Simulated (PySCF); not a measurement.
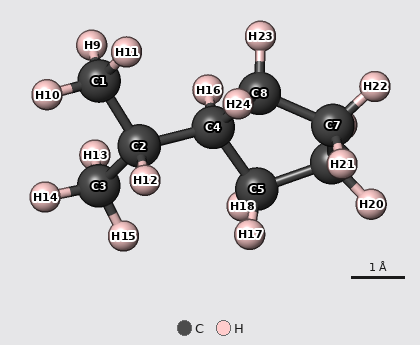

Figure 1. The structure (ball-and-stick view, seen at a tilt; atoms are numbered from 1 in the order of the input). Bond lengths as drawn: C–C 1.52 to 1.55 Å and C–H 1.10 to 1.11 Å.

## C8H16: one change and its effect

System: C8H16, SMILES CC(C)C1CCCC1.
Method of run 1: GIAO PBE0/cc-pVDZ NMR shielding, non-relativistic, gas phase (PySCF 2.14.0).

The geometry comes from this level: PBE0-D3(BJ)/def2-SVP. Text and figures count atoms from 1; the logs count them from 0 in places.

Input file, run 1:
```
{"job": {"kind": "nmr", "xc": "PBE0", "basis": "cc-pVDZ", "pop": true}, "charge": 0, "multiplicity": 1}
C     -2.153157     0.415170     1.306181
C     -1.409571    -0.235226     0.143990
C     -2.241197    -0.156512    -1.131975
C     -0.017311     0.375084    -0.039064
C      0.788535    -0.176507    -1.222323
C      2.227605     0.187041    -0.878897
C      2.317665    -0.136734     0.612934
C      0.922560     0.195640     1.179887
H     -2.332846     1.484325     1.102998
H     -3.132981    -0.060182     1.468840
H     -1.588250     0.346129     2.247702
H     -1.261262    -1.305129     0.388989
H     -2.356582     0.890376    -1.459965
H     -3.250923    -0.565717    -0.972090
H     -1.783036    -0.717024    -1.959922
H     -0.155094     1.459443    -0.212417
H      0.680502    -1.276020    -1.265461
H      0.457321     0.220855    -2.193239
H      2.383979     1.266885    -1.045096
H      2.975513    -0.345469    -1.486082
H      2.528927    -1.210993     0.739040
H      3.129029     0.403970     1.122812
H      0.942008     1.104139     1.800339
H      0.561928    -0.614793     1.833777
```

The first line tells a small driver script what to run in PySCF; the rest is the geometry in Å.

Hardware: 1 CPU thread, shared host.

Output (run 1):
```
coarse grid: 18608 points
cycle   1  E = -314.0490957487  dE =  7.122e-01  |g| = 4.578e-01  |ddm| = 8.505e+00
cycle   2  E = -314.0317478587  dE =  1.735e-02  |g| = 5.396e-01  |ddm| = 1.948e+00
cycle   3  E = -314.1103016016  dE = -7.855e-02  |g| = 4.061e-02  |ddm| = 9.829e-01
cycle   4  E = -314.1105870257  dE = -2.854e-04  |g| = 2.209e-02  |ddm| = 8.643e-02
cycle   5  E = -314.1107035498  dE = -1.165e-04  |g| = 4.720e-03  |ddm| = 4.059e-02
cycle   6  E = -314.1107091251  dE = -5.575e-06  |g| = 5.813e-04  |ddm| = 8.441e-03
final grid: 175616 points
cycle   7  E = -314.1248893497  dE = -5.232e-05  |g| = 1.042e-02  |ddm| = 8.669e-02
cycle   8  E = -314.1248759600  dE =  1.339e-05  |g| = 1.269e-02  |ddm| = 4.106e-02
cycle   9  E = -314.1249188401  dE = -4.288e-05  |g| = 6.941e-04  |ddm| = 2.220e-02
cycle  10  E = -314.1249189471  dE = -1.070e-07  |g| = 2.565e-04  |ddm| = 1.420e-03
cycle  11  E = -314.1249189632  dE = -1.606e-08  |g| = 4.024e-05  |ddm| = 4.603e-04
cycle  12  E = -314.1249189636  dE = -3.964e-10  |g| = 9.823e-06  |ddm| = 8.412e-05
converged SCF energy = -314.1249189636

GIAO shielding tensors (ppm)
atom      isotropic    diamagn.    paramagn.     s11        s22        s33       span
  0 C      172.691     245.581     -72.890    158.455    164.387    195.230     36.775
  1 C      157.683     244.836     -87.154    145.217    157.339    170.491     25.274
  2 C      173.224     245.658     -72.434    159.627    165.850    194.196     34.569
  3 C      146.604     245.921     -99.317    123.339    144.922    171.551     48.211
  4 C      161.053     248.005     -86.952    142.467    165.295    175.398     32.931
  5 C      166.147     246.920     -80.773    143.293    174.218    180.931     37.638
  6 C      168.962     245.966     -77.004    143.571    178.519    184.795     41.224
  7 C      165.171     247.846     -82.675    138.086    170.235    187.193     49.107
  8 H       30.758      30.587       0.171     27.846     28.372     36.055      8.209
  9 H       30.423      28.504       1.919     26.165     27.828     37.274     11.109
 10 H       30.146      31.217      -1.071     24.769     30.286     35.383     10.613
 11 H       30.259      34.001      -3.742     27.936     28.997     33.845      5.909
 12 H       30.737      30.793      -0.055     27.656     28.547     36.010      8.355
 13 H       30.460      28.510       1.950     26.055     28.134     37.191     11.137
 14 H       30.127      31.308      -1.181     24.876     29.993     35.512     10.636
 15 H       30.134      35.390      -5.256     28.018     28.839     33.546      5.528
 16 H       30.410      33.649      -3.239     25.626     30.254     35.349      9.722
 17 H       29.583      32.380      -2.796     24.274     29.500     34.976     10.702
 18 H       30.021      30.626      -0.605     25.787     27.644     36.633     10.845
 19 H       29.665      28.453       1.213     25.004     26.946     37.045     12.041
 20 H       29.914      30.544      -0.630     24.972     27.977     36.791     11.819
 21 H       29.678      28.316       1.363     24.836     27.397     36.802     11.966
 22 H       29.599      32.115      -2.516     24.220     29.083     35.495     11.275
 23 H       30.166      33.300      -3.134     24.705     30.977     34.815     10.110
```

Run 2 used a changed input.

The two runs side by side:

```csv
quantity,run 1,run 2
outcome,converged,converged
total energy (hartree),−314.124919,−313.888625
HOMO (eV),−8.38,−8.43
LUMO (eV),1.76,1.66
dipole moment (D),0.05,0.05
shielding of C1 (ppm),172.7,170.6
shielding of C2 (ppm),157.7,158.1
shielding of C3 (ppm),173.2,171.1
shielding of C5 (ppm),161.1,159.8
shielding of C6 (ppm),166.1,165.2
shielding of C7 (ppm),169.0,168.3
shielding of C8 (ppm),165.2,164.0
SCF iterations,12,12
basis functions,192,192
wall time (shared host),30 s,28 s
```

What was changed in the input?

The change (lines with − go, lines with + come):
```diff
-"basis": "cc-pVDZ"
+"basis": "def2-SVP"
```

The total energy of run 2 is 148.3 kcal/mol higher, which measures the change of settings and not a stability. The LUMO goes from 1.76 to 1.66 eV. Of all shieldings, the largest change is that of C1 and C3, by −2.1 ppm. The number of SCF iterations is the same.

Output (run 2):
```
coarse grid: 18608 points
cycle   1  E = -313.7824041169  dE =  6.000e-01  |g| = 4.326e-01  |ddm| = 4.742e+00
cycle   2  E = -313.7699219196  dE =  1.248e-02  |g| = 5.022e-01  |ddm| = 1.170e+00
cycle   3  E = -313.8381839404  dE = -6.826e-02  |g| = 3.640e-02  |ddm| = 6.468e-01
cycle   4  E = -313.8383948962  dE = -2.110e-04  |g| = 2.056e-02  |ddm| = 6.901e-02
cycle   5  E = -313.8384945119  dE = -9.962e-05  |g| = 4.702e-03  |ddm| = 2.772e-02
cycle   6  E = -313.8385000159  dE = -5.504e-06  |g| = 4.994e-04  |ddm| = 6.001e-03
final grid: 175616 points
cycle   7  E = -313.8886010240  dE = -5.943e-05  |g| = 9.442e-03  |ddm| = 5.650e-02
cycle   8  E = -313.8885911021  dE =  9.922e-06  |g| = 1.133e-02  |ddm| = 2.387e-02
cycle   9  E = -313.8886252871  dE = -3.418e-05  |g| = 5.771e-04  |ddm| = 1.362e-02
cycle  10  E = -313.8886253566  dE = -6.949e-08  |g| = 2.389e-04  |ddm| = 1.069e-03
cycle  11  E = -313.8886253704  dE = -1.389e-08  |g| = 3.876e-05  |ddm| = 2.795e-04
cycle  12  E = -313.8886253708  dE = -3.679e-10  |g| = 7.645e-06  |ddm| = 6.487e-05
converged SCF energy = -313.8886253708

GIAO shielding tensors (ppm)
atom      isotropic    diamagn.    paramagn.     s11        s22        s33       span
  0 C      170.619     244.744     -74.125    156.911    162.676    192.271     35.361
  1 C      158.095     245.151     -87.056    145.235    158.058    170.991     25.756
  2 C      171.128     244.854     -73.726    157.882    164.180    191.323     33.441
  3 C      146.412     249.277    -102.865    122.851    144.990    171.395     48.543
  4 C      159.825     248.315     -88.489    141.229    164.084    174.163     32.934
  5 C      165.217     248.169     -82.952    142.380    173.231    180.039     37.660
  6 C      168.279     248.858     -80.579    142.936    177.958    183.943     41.006
  7 C      164.045     249.285     -85.240    136.845    168.908    186.383     49.538
  8 H       30.853      30.635       0.218     27.843     28.480     36.235      8.392
  9 H       30.529      28.659       1.870     26.174     27.877     37.535     11.361
 10 H       30.243      31.167      -0.924     24.778     30.403     35.548     10.770
 11 H       30.381      34.056      -3.675     27.866     29.094     34.184      6.318
 12 H       30.831      30.837      -0.006     27.697     28.614     36.182      8.485
 13 H       30.568      28.655       1.913     26.067     28.176     37.460     11.392
 14 H       30.225      31.242      -1.017     24.876     30.100     35.699     10.823
 15 H       30.237      35.760      -5.523     28.003     28.964     33.743      5.741
 16 H       30.511      33.931      -3.420     25.699     30.339     35.494      9.795
 17 H       29.757      32.457      -2.700     24.300     29.563     35.407     11.107
 18 H       30.146      30.873      -0.727     25.948     27.689     36.801     10.854
 19 H       29.858      28.543       1.315     25.061     26.982     37.530     12.469
 20 H       30.050      30.873      -0.824     25.162     28.013     36.974     11.812
 21 H       29.877      28.375       1.501     24.956     27.423     37.251     12.296
 22 H       29.763      32.335      -2.571     24.364     29.154     35.772     11.408
 23 H       30.280      33.678      -3.398     24.720     31.037     35.081     10.361
```
